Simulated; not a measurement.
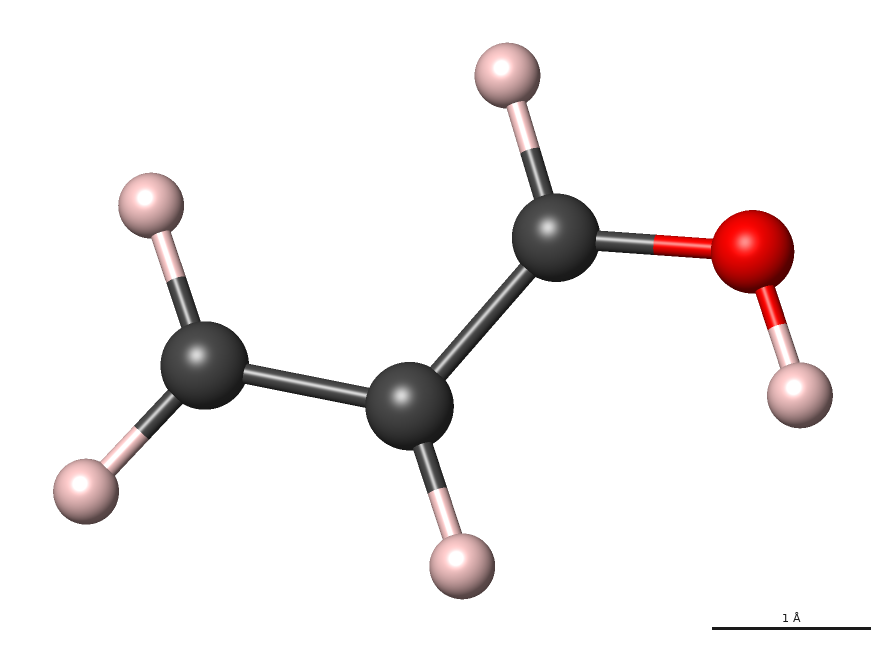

Every bond is drawn as one stick, whatever its order. Colours: carbon dark grey, oxygen red, hydrogen pink.

State: charge +1, singlet. Computed geometry: PBE-D4/def2-SVP optimisation. No frequency run is at hand to confirm it as a minimum.

Identify the structure.

The species is C₃H₅O⁺. This geometry has Cs symmetry. All atoms lie on one plane. Coordination: 3 C trigonal planar; 1 O bent.

The calculation behind this (9 atoms in its input) needed 5.5 s of wall time on 2 threads of Arm Neoverse V2. The host was shared, so the time is rough. The program was a development build.
